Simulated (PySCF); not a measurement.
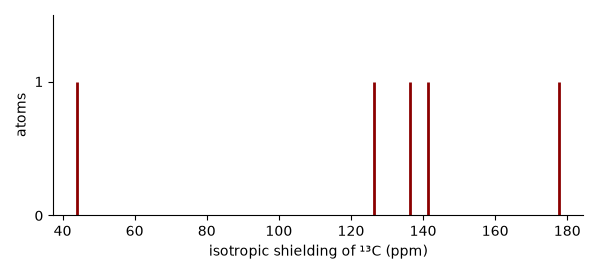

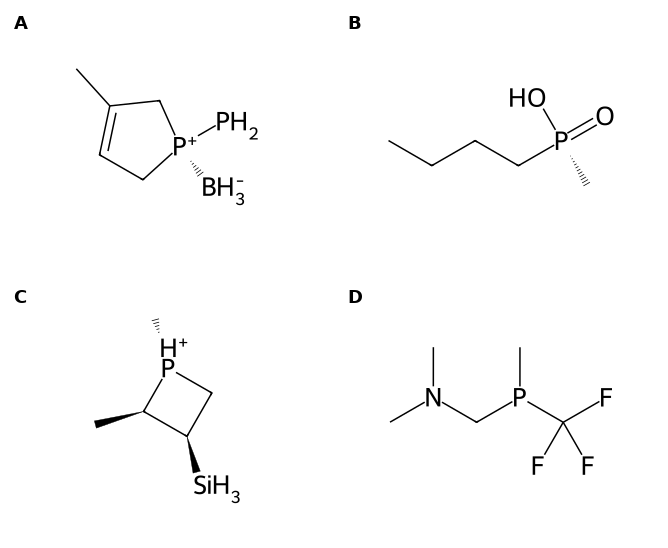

The sticks are computed shieldings of one of the molecules, for one fixed geometry (GFN2-xTB) with near-equal lines merged to their mean. Low shielding means a high chemical shift. Method: GIAO PBE0/pcSseg-1 NMR shielding, non-relativistic, gas phase (PySCF 2.14.0).

> Match the spectrum to a structure.

D, `CN(C)CP(C)C(F)(F)F`. Its 5 C atoms give lines at 44.1, 126.4, 136.4, 141.3, 177.8 ppm.

The geometry is semi-empirical. Around B, P, Si such bond lengths and angles can be off by a tenth of an ångström or more and by several degrees, and values that hang on the shape move with them.

Cost: 4 timed runs behind this (PBE0/pcSseg-1 NMR shielding; inputs of 21 atoms) took 96 s to 2.4 min of wall time each, on one thread (processor not recorded).
